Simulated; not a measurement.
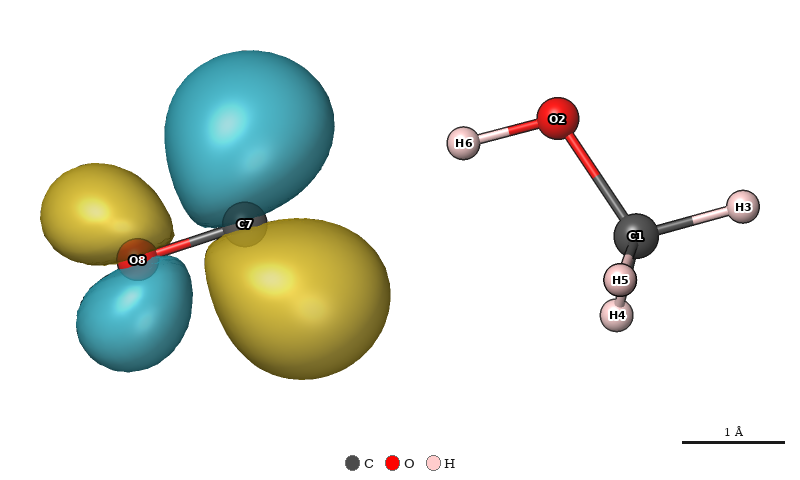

*CH$_{4}$O···CO (SMILES CO.[C-]#[O+]). The LUMO at ±0.15 Å⁻³ᐟ² (yellow and cyan are the two phases), seen at a tilt.*

Geometry: PBE0-D4/def2-TZVP.

Computed with RKS PBE0-D4/def2-TZVPPD.

```yaml
atoms:
  - { symbol: C, position_ang: [-0.6949, 0.0193, -1.1321] }
  - { symbol: O, position_ang: [0.1552, 0.9966, -0.5846] }
  - { symbol: H, position_ang: [-1.1784, 0.4605, -2.0047] }
  - { symbol: H, position_ang: [-1.4809, -0.2933, -0.4322] }
  - { symbol: H, position_ang: [-0.1492, -0.8741, -1.4629] }
  - { symbol: H, position_ang: [0.5773, 0.6257, 0.1956] }
  - { symbol: C, position_ang: [1.2406, -0.2850, 2.2003] }
  - { symbol: O, position_ang: [1.5303, -0.6497, 3.2205] }
```

What is the character of this orbital?

Answer. It lies mainly on C7 (about 65 %) and O8 (about 30 %); π-antibonding (π*) across C7–O8. Its energy is −1.20 eV.

Cost: the PBE0-D4/def2-TZVPPD run behind this (8 atoms in its input) needed 1.6 s (wall time) on 4 threads of Arm Neoverse V1. Command: `dft run in.yaml --threads 4 --pin off --events-out ev --progress --plain --max-ram 9574MiB`. The host was shared, and the program was a development build.
